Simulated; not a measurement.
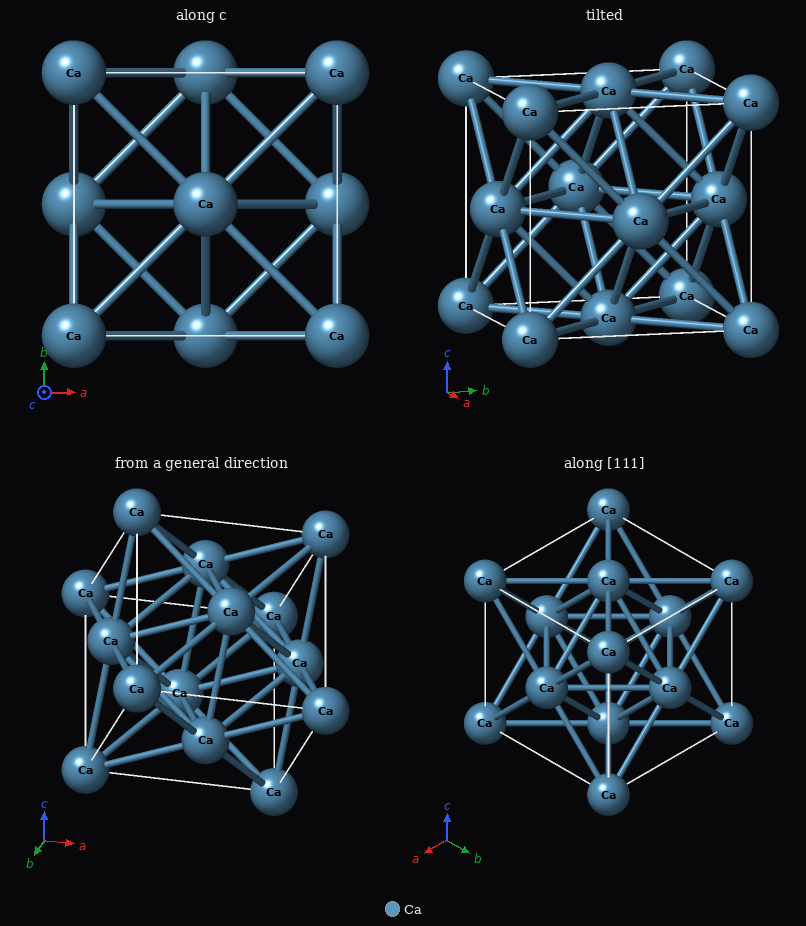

The image is a ball-and-stick drawing of a crystal, viewed along the c axis, slightly off an axis, from a general direction and along [111]. The conventional unit cell is outlined; an atom on or near a face, edge or corner is repeated at each equivalent position.

The composition is Ca.

Q: Give the prototype.

A: Face-centred cubic (Cu type).

Q: What is the topology of the bonding, in broad terms?

A: The bonds build a three-dimensional framework.

The structure comes from the standard structure of this element. Earlier steps of the study may have refined or changed the cell and positions. It went into a calculation with the program.

Time and hardware: a run of the PBE single point with spin-orbit coupling behind this needed 18 s of wall time on 4 threads (processor not recorded). The program was a development build.
